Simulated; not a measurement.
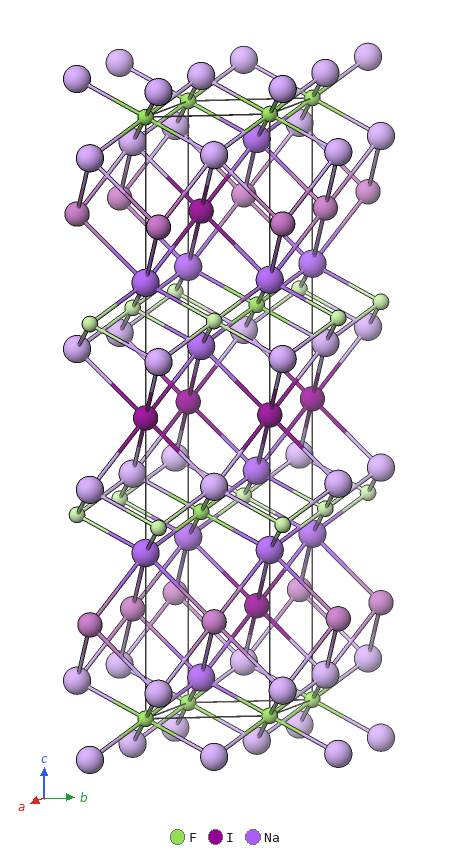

An orthographic ball-and-stick view of the structure, slightly off an axis. The parallelepiped is the conventional unit cell. Periodic images bonded to atoms of the box are shown as well, in fainter colours.

Na2IF, space group R-3m (No. 166), a = 3.814 Å, b = 3.814 Å, c = 18.355 Å, α = 90.00°, β = 90.00°, γ = 120.00°. The structure was taken from a structure type filled with these elements by a generator (whether the compound takes this form wasn't checked). The cell was then strained or its atoms displaced on purpose. The program was used for an electronic-structure calculation on it.

This one geometry was computed with an electronic-structure code (DFT, plane waves, PAW) at three levels of theory: HSE06, PBE and r2SCAN. It was relaxed with r2SCAN and then strained.

How does the band gap change with the level of theory?

Answer. PBE: a gap of 1.78 eV, direct; r2SCAN: a gap of 2.33 eV, direct; HSE06: a gap of 2.82 eV, direct.

Collect the results in a table.

Answer.
| level | cutoff (eV) | k-mesh of the run's cell | gap (eV) | pressure (GPa) |
| --- | --- | --- | --- | --- |
| HSE06 | 420 | 6×6×6 | 2.82 | 5.2 |
| PBE | 420 | 8×8×8 | 1.78 | 6.1 |
| r2SCAN | 500 | 8×8×8 | 2.33 | 4.9 |

Gaps are taken on the k-mesh, the band path or extra points of each run.

Wall times with 4 atoms in the input: PBE single point, 2.5 s; r2SCAN single point, 5.5 s; HSE06 single point, 2 min. They ran on 4 threads (processor not recorded). The times give a sense of scale, and aren't a controlled comparison. The program was a development build.
